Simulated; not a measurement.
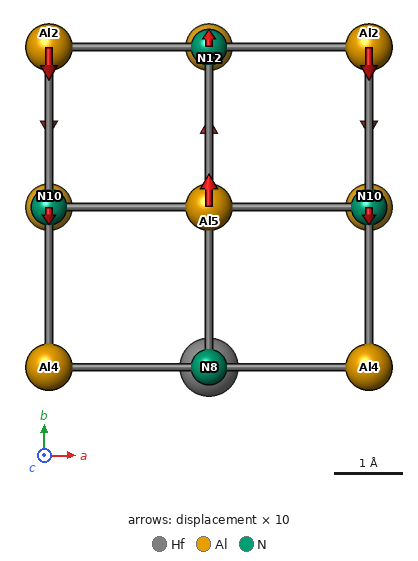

This is a relaxation of a crystal of HfAl5N6 (a generated structure, set up in Cmmm) (coarse preliminary run). The starting structure is drawn; red arrows show the displacements (the part carried along by the change of the cell is left out), magnified 10 times.

A ball-and-stick model of the atoms within 4.2 Å of the atom that moves most (axes of the conventional cell (2 times the calculation's cell)), seen along the c axis. Lengths and directions refer to the drawn axes.

Computed with an electronic-structure code, DFT PBE, scalar-relativistic, plane waves, PAW.

The input:
```yaml
crystal:
  lattice:
    - [2.3685243, -7.10557289, 0.0]
    - [2.3685243, 7.10557289, 0.0]
    - [0.0, 0.0, 4.73704859]
  atoms:
    - { symbol: Hf, position: [0.0, 0.0, 0.5] }
    - { symbol: Al, position: [0.16666667, 0.83333333, 0.0] }
    - { symbol: Al, position: [0.66666667, 0.33333333, 0.5] }
    - { symbol: Al, position: [0.5, 0.5, 0.0] }
    - { symbol: Al, position: [0.83333333, 0.16666667, 0.0] }
    - { symbol: Al, position: [0.33333333, 0.66666667, 0.5] }
    - { symbol: "N", position: [0.5, 0.5, 0.5] }
    - { symbol: "N", position: [0.0, 0.0, 0.0] }
    - { symbol: "N", position: [0.83333333, 0.16666667, 0.5] }
    - { symbol: "N", position: [0.33333333, 0.66666667, 0.0] }
    - { symbol: "N", position: [0.16666667, 0.83333333, 0.5] }
    - { symbol: "N", position: [0.66666667, 0.33333333, 0.0] }
basis:
  ecutwfc: 420
kpoints:
  mp_grid: { grid: [4, 4, 4] }
hamiltonian:
  xc: pbe
scf:
  occupations: { method: gaussian, width: 0.1 }
  lower_state_search: "off"
output:
  forces: true
  stress: true
  eigenvalues: true
relax:
  adjacent_minimum: "off"
  f_tol: 0.04
  max_steps: 70
  cell: { stress_tol: 0.4 }
```

Run as
```bash
dft run input.yaml --threads 1 --pin off --max-ram 2560MiB --backend cpu --events-out ev --progress --plain --runs-dir out
```

Describe the change and its energy.

The largest moves relative to the cell, 0.13 Å, are those of N9 and N11. N9 goes along +b. By element the largest moves are N 0.13 Å, Al 0.05 Å. Hf stays in place. The drawn cell changes as follows: a 4.737 → 4.222 Å (−10.9 %), b 14.211 → 12.526 Å (−11.9 %), c 4.737 → 4.212 Å (−11.1 %); the volume changes by −30.1 %. Some distances before and after: Al3–N9 2.369 → 1.936 Å, Al2–N10 2.369 → 2.064 Å, Al2–N11 2.369 → 2.108 Å, Hf1–N7 2.369 → 2.111 Å. Among the angles between lasting bonds that change: N9–Al6–N9 180.0° → 173.8°, Al6–N9–Al6 180.0° → 173.8°, Al5–N9–Al5 180.0° → 175.5°. The space group stays Cmmm (No. 65). The energy falls by 642 meV per atom in 7 accepted moves (9 points after the start). The largest force component goes from 0.5 to 0.0067 eV/Å. The pressure goes from −36.65 to 0.03 GPa. At 2 points the geometry stayed and the basis and grid were re-selected for the new cell (energy shift of 2.6 meV per atom at most each time). The run took 4.6 min on 1 thread of Intel(R) Xeon(R) Processor @ 2.50GHz (Skylake/Cascade Lake), on a shared host, peak memory 0.54 GiB.
